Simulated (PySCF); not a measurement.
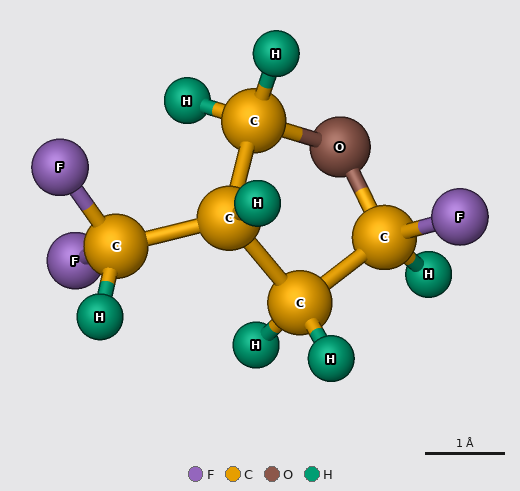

This is the input geometry for a relaxation of C$_{5}$H$_{7}$F$_{3}$O. A ball-and-stick model, seen at a tilt.

The start comes from GFN2-xTB. Its atoms were then displaced at random by about 0.01 Å.

Method: PBE0-D3(BJ)/def2-SVP geometry optimisation, gas phase (PySCF).

```xyz
16

F     1.7651   -0.6375   -1.5100
C     1.8344    0.1094   -0.3772
F     2.7224   -0.5277    0.3982
C     0.5296    0.2190    0.3303
C    -0.1149   -1.1730    0.6452
O    -1.4772   -1.1281    0.2293
C    -1.8254    0.1512   -0.0505
F    -2.2747    0.7935    1.0978
C    -0.5832    0.8852   -0.5133
H     2.2594    1.0936   -0.6315
H     0.6427    0.7826    1.2626
H     0.3862   -1.9701    0.1100
H    -0.0960   -1.3760    1.7162
H    -2.7014    0.1591   -0.7337
H    -0.6625    1.9427   -0.3821
H    -0.4235    0.6738   -1.5806
```

What does the optimiser find from here?

The largest move after the best rigid fit is that of H16, 0.16 Å. By element the largest moves are H 0.16 Å, F 0.12 Å, C 0.08 Å, O 0.07 Å. Some distances before and after: C9–H15 1.069 → 1.098 Å, C4–C5 1.566 → 1.538 Å, C2–C4 1.488 → 1.508 Å, C4–C9 1.547 → 1.527 Å. Among the angles between lasting bonds that change: C2–C4–H11 110.6° → 107.3°, F8–C7–H14 104.5° → 107.1°, F1–C2–F3 104.8° → 107.4°. After 7 geometry steps the energy has fallen by 0.114 eV. Cost: 94 s on 1 thread of Arm Neoverse V1 (shared host).

Final geometry:

```xyz
16

F     1.7916   -0.5473   -1.4969
C     1.8470    0.1336   -0.3268
F     2.7005   -0.5298    0.4872
C     0.4819    0.2025    0.3111
C    -0.1133   -1.1826    0.6140
O    -1.4959   -1.0987    0.2936
C    -1.8394    0.1935   -0.0034
F    -2.1987    0.8702    1.1458
C    -0.5912    0.8365   -0.5716
H     2.2731    1.1305   -0.5368
H     0.5848    0.7801    1.2423
H     0.3388   -1.9680   -0.0114
H     0.0111   -1.4640    1.6701
H    -2.7202    0.1862   -0.6636
H    -0.6264    1.9331   -0.5245
H    -0.4628    0.5218   -1.6184
```

After the run, drawn alike:

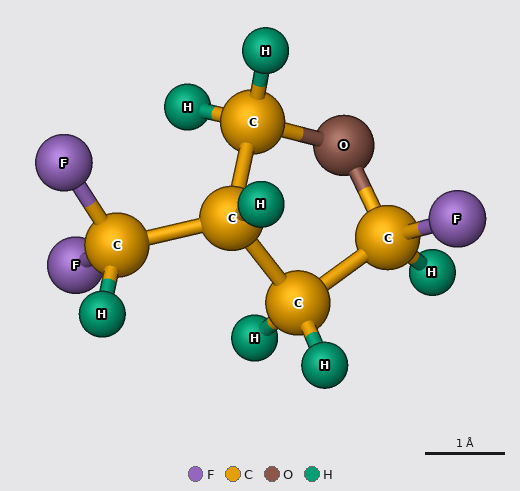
